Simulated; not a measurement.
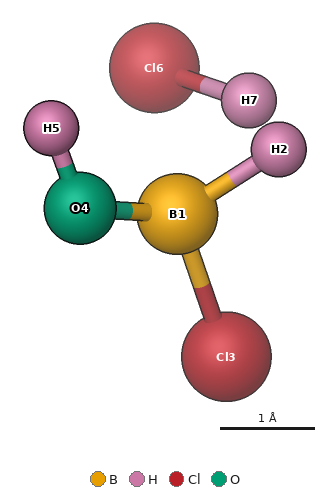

The input geometry (ball-and-stick view, seen at a tilt; atoms are numbered from 1 in the order of the input).

# Molecular dynamics, with input and output: BH₃Cl₂O (part 1 of 3)

BH₃Cl₂O, computed with RHF/def2-SVP.

It belongs to a series of runs on one base structure; here: dynamics from the highest image of the converged band. Figures and captions count atoms from 1; the log counts them from 0 in places.

## Log
```
Engine: dft, aarch64-unknown-linux-gnu
Functional definition: HF
  exchange = exact_x
  correlation = 0
813 factors; integrals over basis functions are off by at most 3.7e-4 eV
mean field evaluation 1: about -27751.5628 eV, gradient 3.3e1 eV
mean field evaluation 2: about -27751.6779 eV, gradient 3.4e1 eV
mean field evaluation 4: about -27754.1756 eV, gradient 2.6e0 eV
mean field evaluation 8: about -27754.2069 eV, gradient 1.6e-4 eV
mean field -27754.20692038 eV, -1019.9482918468 hartree, gradient 1.8e-5 eV, S^2 0.000000; 0 other end points of the search recorded, 0 dependent functions left out
the calculation of the forces begins
reference -27754.20692038 eV, -1019.9482918468 hartree; 25, 25 occupied and 54, 54 virtual orbitals, 813 factors
md step     0: t =     0.00 fs  T =   300.0 K  F+E_penalty+E_count = -27754.20692038 eV  E_kin = 0.193890 eV  conserved = -27754.01303038 eV  (35 SCF iters)
these checks for a lower state are left out or cut short: starts, cluster_reference, orbital_swaps, neighbouring_geometries, increment
813 factors; integrals over basis functions are off by at most 3.6e-4 eV
mean field evaluation 16: about -27754.2032 eV, gradient 6.6e-3 eV
mean field -27754.20323012 eV, -1019.9481562322 hartree, gradient 7.0e-5 eV, S^2 0.000000; 0 other end points of the search recorded, 0 dependent functions left out
the calculation of the forces begins
reference -27754.20323012 eV, -1019.9481562322 hartree; 25, 25 occupied and 54, 54 virtual orbitals, 813 factors
md step     1: t =     0.50 fs  T =   294.4 K  F+E_penalty+E_count = -27754.20323012 eV  E_kin = 0.190294 eV  conserved = -27754.01293592 eV  (35 SCF iters)
[... from here on the SCF iterations and repeated set-up lines of each step are left out, up to the last step ...]
md step     2: t =     1.00 fs  T =   279.7 K  F+E_penalty+E_count = -27754.19347256 eV  E_kin = 0.180754 eV  conserved = -27754.01271850 eV  (35 SCF iters)
md step     3: t =     1.50 fs  T =   260.6 K  F+E_penalty+E_count = -27754.18094822 eV  E_kin = 0.168458 eV  conserved = -27754.01249060 eV  (35 SCF iters)
md step     4: t =     2.00 fs  T =   242.5 K  F+E_penalty+E_count = -27754.16910909 eV  E_kin = 0.156732 eV  conserved = -27754.01237735 eV  (35 SCF iters)
md step     5: t =     2.50 fs  T =   227.8 K  F+E_penalty+E_count = -27754.15967894 eV  E_kin = 0.147259 eV  conserved = -27754.01241993 eV  (35 SCF iters)
md step     6: t =     3.00 fs  T =   215.8 K  F+E_penalty+E_count = -27754.15203201 eV  E_kin = 0.139488 eV  conserved = -27754.01254437 eV  (35 SCF iters)
md step     7: t =     3.50 fs  T =   203.7 K  F+E_penalty+E_count = -27754.14428110 eV  E_kin = 0.131652 eV  conserved = -27754.01262947 eV  (35 SCF iters)
md step     8: t =     4.00 fs  T =   189.5 K  F+E_penalty+E_count = -27754.13509702 eV  E_kin = 0.122495 eV  conserved = -27754.01260153 eV  (35 SCF iters)
md step     9: t =     4.50 fs  T =   173.9 K  F+E_penalty+E_count = -27754.12485761 eV  E_kin = 0.112385 eV  conserved = -27754.01247238 eV  (35 SCF iters)
md step    10: t =     5.00 fs  T =   159.7 K  F+E_penalty+E_count = -27754.11551317 eV  E_kin = 0.103201 eV  conserved = -27754.01231209 eV  (35 SCF iters)
md step    11: t =     5.50 fs  T =   150.6 K  F+E_penalty+E_count = -27754.10952907 eV  E_kin = 0.097329 eV  conserved = -27754.01219987 eV  (35 SCF iters)
md step    12: t =     6.00 fs  T =   149.2 K  F+E_penalty+E_count = -27754.10864724 eV  E_kin = 0.096460 eV  conserved = -27754.01218771 eV  (35 SCF iters)
md step    13: t =     6.50 fs  T =   155.9 K  F+E_penalty+E_count = -27754.11305599 eV  E_kin = 0.100772 eV  conserved = -27754.01228391 eV  (35 SCF iters)
md step    14: t =     7.00 fs  T =   168.4 K  F+E_penalty+E_count = -27754.12125635 eV  E_kin = 0.108806 eV  conserved = -27754.01245078 eV  (34 SCF iters)
md step    15: t =     7.50 fs  T =   182.7 K  F+E_penalty+E_count = -27754.13066838 eV  E_kin = 0.118054 eV  conserved = -27754.01261440 eV  (35 SCF iters)
md step    16: t =     8.00 fs  T =   195.1 K  F+E_penalty+E_count = -27754.13880004 eV  E_kin = 0.126108 eV  conserved = -27754.01269206 eV  (35 SCF iters)
md step    17: t =     8.50 fs  T =   204.1 K  F+E_penalty+E_count = -27754.14452042 eV  E_kin = 0.131882 eV  conserved = -27754.01263800 eV  (35 SCF iters)
md step    18: t =     9.00 fs  T =   210.8 K  F+E_penalty+E_count = -27754.14872367 eV  E_kin = 0.136238 eV  conserved = -27754.01248606 eV  (35 SCF iters)
md step    19: t =     9.50 fs  T =   218.8 K  F+E_penalty+E_count = -27754.15377036 eV  E_kin = 0.141426 eV  conserved = -27754.01234480 eV  (35 SCF iters)
md step    20: t =    10.00 fs  T =   231.3 K  F+E_penalty+E_count = -27754.16183509 eV  E_kin = 0.149513 eV  conserved = -27754.01232247 eV  (35 SCF iters)
md step    21: t =    10.50 fs  T =   248.9 K  F+E_penalty+E_count = -27754.17329332 eV  E_kin = 0.160857 eV  conserved = -27754.01243624 eV  (34 SCF iters)
md step    22: t =    11.00 fs  T =   269.0 K  F+E_penalty+E_count = -27754.18647397 eV  E_kin = 0.173878 eV  conserved = -27754.01259621 eV  (35 SCF iters)
md step    23: t =    11.50 fs  T =   288.3 K  F+E_penalty+E_count = -27754.19900640 eV  E_kin = 0.186324 eV  conserved = -27754.01268261 eV  (34 SCF iters)
md step    24: t =    12.00 fs  T =   304.8 K  F+E_penalty+E_count = -27754.20964091 eV  E_kin = 0.197005 eV  conserved = -27754.01263610 eV  (35 SCF iters)
md step    25: t =    12.50 fs  T =   319.8 K  F+E_penalty+E_count = -27754.21919674 eV  E_kin = 0.206710 eV  conserved = -27754.01248628 eV  (35 SCF iters)
md step    26: t =    13.00 fs  T =   337.1 K  F+E_penalty+E_count = -27754.23016772 eV  E_kin = 0.217850 eV  conserved = -27754.01231791 eV  (35 SCF iters)
md step    27: t =    13.50 fs  T =   360.9 K  F+E_penalty+E_count = -27754.24544409 eV  E_kin = 0.233222 eV  conserved = -27754.01222182 eV  (34 SCF iters)
md step    28: t =    14.00 fs  T =   394.0 K  F+E_penalty+E_count = -27754.26691591 eV  E_kin = 0.254660 eV  conserved = -27754.01225566 eV  (35 SCF iters)
md step    29: t =    14.50 fs  T =   436.6 K  F+E_penalty+E_count = -27754.29458072 eV  E_kin = 0.282159 eV  conserved = -27754.01242159 eV  (34 SCF iters)
md step    30: t =    15.00 fs  T =   485.6 K  F+E_penalty+E_count = -27754.32652692 eV  E_kin = 0.313872 eV  conserved = -27754.01265483 eV  (33 SCF iters)
md step    31: t =    15.50 fs  T =   537.1 K  F+E_penalty+E_count = -27754.35994678 eV  E_kin = 0.347115 eV  conserved = -27754.01283187 eV  (33 SCF iters)
md step    32: t =    16.00 fs  T =   588.2 K  F+E_penalty+E_count = -27754.39299535 eV  E_kin = 0.380178 eV  conserved = -27754.01281777 eV  (33 SCF iters)
md step    33: t =    16.50 fs  T =   640.8 K  F+E_penalty+E_count = -27754.42671933 eV  E_kin = 0.414161 eV  conserved = -27754.01255840 eV  (33 SCF iters)
md step    34: t =    17.00 fs  T =   701.7 K  F+E_penalty+E_count = -27754.46567893 eV  E_kin = 0.453509 eV  conserved = -27754.01216966 eV  (33 SCF iters)
md step    35: t =    17.50 fs  T =   780.0 K  F+E_penalty+E_count = -27754.51605995 eV  E_kin = 0.504141 eV  conserved = -27754.01191901 eV  (33 SCF iters)
md step    36: t =    18.00 fs  T =   881.4 K  F+E_penalty+E_count = -27754.58169060 eV  E_kin = 0.569639 eV  conserved = -27754.01205162 eV  (33 SCF iters)
md step    37: t =    18.50 fs  T =  1002.6 K  F+E_penalty+E_count = -27754.66054421 eV  E_kin = 0.647962 eV  conserved = -27754.01258227 eV  (33 SCF iters)
md step    38: t =    19.00 fs  T =  1131.7 K  F+E_penalty+E_count = -27754.74466307 eV  E_kin = 0.731402 eV  conserved = -27754.01326134 eV  (33 SCF iters)
md step    39: t =    19.50 fs  T =  1253.5 K  F+E_penalty+E_count = -27754.82391797 eV  E_kin = 0.810159 eV  conserved = -27754.01375879 eV  (33 SCF iters)
md step    40: t =    20.00 fs  T =  1357.0 K  F+E_penalty+E_count = -27754.89094501 eV  E_kin = 0.877060 eV  conserved = -27754.01388472 eV  (33 SCF iters)
md step    41: t =    20.50 fs  T =  1439.5 K  F+E_penalty+E_count = -27754.94403807 eV  E_kin = 0.930370 eV  conserved = -27754.01366784 eV  (54 SCF iters)
md step    42: t =    21.00 fs  T =  1506.3 K  F+E_penalty+E_count = -27754.98677552 eV  E_kin = 0.973494 eV  conserved = -27754.01328195 eV  (33 SCF iters)
md step    43: t =    21.50 fs  T =  1566.6 K  F+E_penalty+E_count = -27755.02540173 eV  E_kin = 1.012481 eV  conserved = -27754.01292115 eV  (33 SCF iters)
md step    44: t =    22.00 fs  T =  1629.4 K  F+E_penalty+E_count = -27755.06581837 eV  E_kin = 1.053107 eV  conserved = -27754.01271089 eV  (33 SCF iters)
md step    45: t =    22.50 fs  T =  1700.3 K  F+E_penalty+E_count = -27755.11158005 eV  E_kin = 1.098901 eV  conserved = -27754.01267893 eV  (33 SCF iters)
md step    46: t =    23.00 fs  T =  1780.3 K  F+E_penalty+E_count = -27755.16340098 eV  E_kin = 1.150631 eV  conserved = -27754.01277036 eV  (33 SCF iters)
md step    47: t =    23.50 fs  T =  1867.7 K  F+E_penalty+E_count = -27755.21995975 eV  E_kin = 1.207070 eV  conserved = -27754.01288987 eV  (34 SCF iters)
md step    48: t =    24.00 fs  T =  1959.4 K  F+E_penalty+E_count = -27755.27934007 eV  E_kin = 1.266381 eV  conserved = -27754.01295913 eV  (33 SCF iters)
md step    49: t =    24.50 fs  T =  2053.6 K  F+E_penalty+E_count = -27755.34021129 eV  E_kin = 1.327241 eV  conserved = -27754.01297002 eV  (33 SCF iters)
md step    50: t =    25.00 fs  T =  2149.1 K  F+E_penalty+E_count = -27755.40194290 eV  E_kin = 1.388946 eV  conserved = -27754.01299689 eV  (33 SCF iters)
md step    51: t =    25.50 fs  T =  2244.1 K  F+E_penalty+E_count = -27755.46351432 eV  E_kin = 1.450381 eV  conserved = -27754.01313347 eV  (33 SCF iters)
md step    52: t =    26.00 fs  T =  2334.5 K  F+E_penalty+E_count = -27755.52218319 eV  E_kin = 1.508796 eV  conserved = -27754.01338677 eV  (33 SCF iters)
md step    53: t =    26.50 fs  T =  2413.4 K  F+E_penalty+E_count = -27755.57343857 eV  E_kin = 1.559806 eV  conserved = -27754.01363235 eV  (33 SCF iters)
md step    54: t =    27.00 fs  T =  2474.4 K  F+E_penalty+E_count = -27755.61286805 eV  E_kin = 1.599176 eV  conserved = -27754.01369248 eV  (33 SCF iters)
md step    55: t =    27.50 fs  T =  2514.8 K  F+E_penalty+E_count = -27755.63881230 eV  E_kin = 1.625339 eV  conserved = -27754.01347305 eV  (33 SCF iters)
md step    56: t =    28.00 fs  T =  2538.7 K  F+E_penalty+E_count = -27755.65381854 eV  E_kin = 1.640738 eV  conserved = -27754.01308019 eV  (33 SCF iters)
md step    57: t =    28.50 fs  T =  2554.2 K  F+E_penalty+E_count = -27755.66345697 eV  E_kin = 1.650782 eV  conserved = -27754.01267506 eV  (33 SCF iters)
md step    58: t =    29.00 fs  T =  2569.8 K  F+E_penalty+E_count = -27755.67338570 eV  E_kin = 1.660873 eV  conserved = -27754.01251225 eV  (33 SCF iters)
md step    59: t =    29.50 fs  T =  2589.0 K  F+E_penalty+E_count = -27755.68600264 eV  E_kin = 1.673282 eV  conserved = -27754.01272111 eV  (33 SCF iters)
md step    60: t =    30.00 fs  T =  2608.3 K  F+E_penalty+E_count = -27755.69892547 eV  E_kin = 1.685774 eV  conserved = -27754.01315153 eV  (33 SCF iters)
md step    61: t =    30.50 fs  T =  2619.2 K  F+E_penalty+E_count = -27755.70641321 eV  E_kin = 1.692792 eV  conserved = -27754.01362086 eV  (33 SCF iters)
md step    62: t =    31.00 fs  T =  2612.4 K  F+E_penalty+E_count = -27755.70230494 eV  E_kin = 1.688395 eV  conserved = -27754.01390951 eV  (36 SCF iters)
md step    63: t =    31.50 fs  T =  2583.0 K  F+E_penalty+E_count = -27755.68327110 eV  E_kin = 1.669389 eV  conserved = -27754.01388216 eV  (37 SCF iters)
md step    64: t =    32.00 fs  T =  2533.3 K  F+E_penalty+E_count = -27755.65081296 eV  E_kin = 1.637284 eV  conserved = -27754.01352890 eV  (37 SCF iters)
md step    65: t =    32.50 fs  T =  2473.1 K  F+E_penalty+E_count = -27755.61135520 eV  E_kin = 1.598387 eV  conserved = -27754.01296823 eV  (37 SCF iters)
md step    66: t =    33.00 fs  T =  2416.8 K  F+E_penalty+E_count = -27755.57436006 eV  E_kin = 1.561946 eV  conserved = -27754.01241378 eV  (37 SCF iters)
md step    67: t =    33.50 fs  T =  2378.1 K  F+E_penalty+E_count = -27755.54906477 eV  E_kin = 1.536961 eV  conserved = -27754.01210398 eV  (37 SCF iters)
md step    68: t =    34.00 fs  T =  2365.8 K  F+E_penalty+E_count = -27755.54110312 eV  E_kin = 1.529013 eV  conserved = -27754.01209049 eV  (37 SCF iters)
md step    69: t =    34.50 fs  T =  2380.8 K  F+E_penalty+E_count = -27755.55107651 eV  E_kin = 1.538736 eV  conserved = -27754.01234026 eV  (38 SCF iters)
md step    70: t =    35.00 fs  T =  2417.8 K  F+E_penalty+E_count = -27755.57530880 eV  E_kin = 1.562616 eV  conserved = -27754.01269261 eV  (37 SCF iters)
md step    71: t =    35.50 fs  T =  2468.3 K  F+E_penalty+E_count = -27755.60827701 eV  E_kin = 1.595275 eV  conserved = -27754.01300207 eV  (37 SCF iters)
md step    72: t =    36.00 fs  T =  2524.6 K  F+E_penalty+E_count = -27755.64486091 eV  E_kin = 1.631654 eV  conserved = -27754.01320732 eV  (38 SCF iters)
md step    73: t =    36.50 fs  T =  2580.9 K  F+E_penalty+E_count = -27755.68136770 eV  E_kin = 1.668049 eV  conserved = -27754.01331904 eV  (36 SCF iters)
md step    74: t =    37.00 fs  T =  2633.6 K  F+E_penalty+E_count = -27755.71543627 eV  E_kin = 1.702068 eV  conserved = -27754.01336810 eV  (37 SCF iters)
md step    75: t =    37.50 fs  T =  2680.2 K  F+E_penalty+E_count = -27755.74557634 eV  E_kin = 1.732212 eV  conserved = -27754.01336399 eV  (37 SCF iters)
md step    76: t =    38.00 fs  T =  2719.6 K  F+E_penalty+E_count = -27755.77098982 eV  E_kin = 1.757700 eV  conserved = -27754.01328934 eV  (37 SCF iters)
md step    77: t =    38.50 fs  T =  2752.1 K  F+E_penalty+E_count = -27755.79179642 eV  E_kin = 1.778668 eV  conserved = -27754.01312886 eV  (37 SCF iters)
md step    78: t =    39.00 fs  T =  2779.5 K  F+E_penalty+E_count = -27755.80927403 eV  E_kin = 1.796365 eV  conserved = -27754.01290892 eV  (38 SCF iters)
md step    79: t =    39.50 fs  T =  2805.0 K  F+E_penalty+E_count = -27755.82556799 eV  E_kin = 1.812859 eV  conserved = -27754.01270853 eV  (37 SCF iters)
md step    80: t =    40.00 fs  T =  2831.6 K  F+E_penalty+E_count = -27755.84269710 eV  E_kin = 1.830074 eV  conserved = -27754.01262337 eV  (37 SCF iters)
md step    81: t =    40.50 fs  T =  2860.3 K  F+E_penalty+E_count = -27755.86132138 eV  E_kin = 1.848613 eV  conserved = -27754.01270819 eV  (37 SCF iters)
md step    82: t =    41.00 fs  T =  2888.9 K  F+E_penalty+E_count = -27755.88001872 eV  E_kin = 1.867069 eV  conserved = -27754.01294994 eV  (37 SCF iters)
md step    83: t =    41.50 fs  T =  2912.2 K  F+E_penalty+E_count = -27755.89543589 eV  E_kin = 1.882153 eV  conserved = -27754.01328322 eV  (37 SCF iters)
md step    84: t =    42.00 fs  T =  2923.7 K  F+E_penalty+E_count = -27755.90316495 eV  E_kin = 1.889555 eV  conserved = -27754.01360975 eV  (37 SCF iters)
md step    85: t =    42.50 fs  T =  2917.1 K  F+E_penalty+E_count = -27755.89912206 eV  E_kin = 1.885310 eV  conserved = -27754.01381191 eV  (37 SCF iters)
md step    86: t =    43.00 fs  T =  2889.4 K  F+E_penalty+E_count = -27755.88122444 eV  E_kin = 1.867436 eV  conserved = -27754.01378871 eV  (36 SCF iters)
md step    87: t =    43.50 fs  T =  2842.8 K  F+E_penalty+E_count = -27755.85081683 eV  E_kin = 1.837305 eV  conserved = -27754.01351162 eV  (36 SCF iters)
md step    88: t =    44.00 fs  T =  2785.0 K  F+E_penalty+E_count = -27755.81302718 eV  E_kin = 1.799975 eV  conserved = -27754.01305199 eV  (36 SCF iters)
md step    89: t =    44.50 fs  T =  2728.0 K  F+E_penalty+E_count = -27755.77563293 eV  E_kin = 1.763078 eV  conserved = -27754.01255501 eV  (37 SCF iters)
md step    90: t =    45.00 fs  T =  2683.9 K  F+E_penalty+E_count = -27755.74681065 eV  E_kin = 1.734631 eV  conserved = -27754.01217965 eV  (36 SCF iters)
md step    91: t =    45.50 fs  T =  2662.3 K  F+E_penalty+E_count = -27755.73266005 eV  E_kin = 1.720618 eV  conserved = -27754.01204221 eV  (37 SCF iters)
md step    92: t =    46.00 fs  T =  2666.3 K  F+E_penalty+E_count = -27755.73538461 eV  E_kin = 1.723203 eV  conserved = -27754.01218148 eV  (37 SCF iters)
md step    93: t =    46.50 fs  T =  2692.5 K  F+E_penalty+E_count = -27755.75269121 eV  E_kin = 1.740143 eV  conserved = -27754.01254867 eV  (35 SCF iters)
md step    94: t =    47.00 fs  T =  2731.8 K  F+E_penalty+E_count = -27755.77857892 eV  E_kin = 1.765559 eV  conserved = -27754.01301975 eV  (37 SCF iters)
md step    95: t =    47.50 fs  T =  2772.5 K  F+E_penalty+E_count = -27755.80531598 eV  E_kin = 1.791887 eV  conserved = -27754.01342939 eV  (36 SCF iters)
md step    96: t =    48.00 fs  T =  2804.3 K  F+E_penalty+E_count = -27755.82603391 eV  E_kin = 1.812405 eV  conserved = -27754.01362927 eV  (37 SCF iters)
md step    97: t =    48.50 fs  T =  2821.4 K  F+E_penalty+E_count = -27755.83700940 eV  E_kin = 1.823454 eV  conserved = -27754.01355579 eV  (37 SCF iters)
md step    98: t =    49.00 fs  T =  2824.3 K  F+E_penalty+E_count = -27755.83861871 eV  E_kin = 1.825356 eV  conserved = -27754.01326319 eV  (37 SCF iters)
md step    99: t =    49.50 fs  T =  2818.6 K  F+E_penalty+E_count = -27755.83451592 eV  E_kin = 1.821632 eV  conserved = -27754.01288423 eV  (37 SCF iters)
md step   100: t =    50.00 fs  T =  2811.6 K  F+E_penalty+E_count = -27755.82965589 eV  E_kin = 1.817106 eV  conserved = -27754.01255003 eV  (37 SCF iters)
md step   101: t =    50.50 fs  T =  2809.9 K  F+E_penalty+E_count = -27755.82837130 eV  E_kin = 1.816027 eV  conserved = -27754.01234476 eV  (37 SCF iters)
md step   102: t =    51.00 fs  T =  2817.4 K  F+E_penalty+E_count = -27755.83319513 eV  E_kin = 1.820881 eV  conserved = -27754.01231369 eV  (37 SCF iters)
md step   103: t =    51.50 fs  T =  2834.4 K  F+E_penalty+E_count = -27755.84433529 eV  E_kin = 1.831872 eV  conserved = -27754.01246298 eV  (37 SCF iters)
md step   104: t =    52.00 fs  T =  2857.7 K  F+E_penalty+E_count = -27755.85970578 eV  E_kin = 1.846964 eV  conserved = -27754.01274212 eV  (36 SCF iters)
md step   105: t =    52.50 fs  T =  2882.0 K  F+E_penalty+E_count = -27755.87566636 eV  E_kin = 1.862612 eV  conserved = -27754.01305453 eV  (37 SCF iters)
md step   106: t =    53.00 fs  T =  2901.1 K  F+E_penalty+E_count = -27755.88830418 eV  E_kin = 1.874994 eV  conserved = -27754.01331066 eV  (37 SCF iters)
md step   107: t =    53.50 fs  T =  2910.6 K  F+E_penalty+E_count = -27755.89459159 eV  E_kin = 1.881122 eV  conserved = -27754.01346939 eV  (37 SCF iters)
md step   108: t =    54.00 fs  T =  2907.9 K  F+E_penalty+E_count = -27755.89289719 eV  E_kin = 1.879365 eV  conserved = -27754.01353213 eV  (37 SCF iters)
md step   109: t =    54.50 fs  T =  2892.5 K  F+E_penalty+E_count = -27755.88294837 eV  E_kin = 1.869442 eV  conserved = -27754.01350661 eV  (37 SCF iters)
md step   110: t =    55.00 fs  T =  2866.1 K  F+E_penalty+E_count = -27755.86574157 eV  E_kin = 1.852361 eV  conserved = -27754.01338102 eV  (37 SCF iters)
md step   111: t =    55.50 fs  T =  2832.4 K  F+E_penalty+E_count = -27755.84372924 eV  E_kin = 1.830592 eV  conserved = -27754.01313721 eV  (37 SCF iters)
md step   112: t =    56.00 fs  T =  2797.9 K  F+E_penalty+E_count = -27755.82106499 eV  E_kin = 1.808271 eV  conserved = -27754.01279418 eV  (37 SCF iters)
md step   113: t =    56.50 fs  T =  2770.8 K  F+E_penalty+E_count = -27755.80324424 eV  E_kin = 1.790797 eV  conserved = -27754.01244753 eV  (36 SCF iters)
md step   114: t =    57.00 fs  T =  2759.3 K  F+E_penalty+E_count = -27755.79560157 eV  E_kin = 1.783351 eV  conserved = -27754.01225044 eV  (37 SCF iters)
```

The run behind this (7 atoms in its input) took 3.5 min (wall time) on one thread of Arm Neoverse V2, with a peak memory of 0.16 GiB. Command: `dft run input.yaml --threads 1 --pin off --max-ram 2048MiB --backend cpu --events-out ev --progress --plain --runs-dir out`. The host was shared with other jobs. The program was a development build.
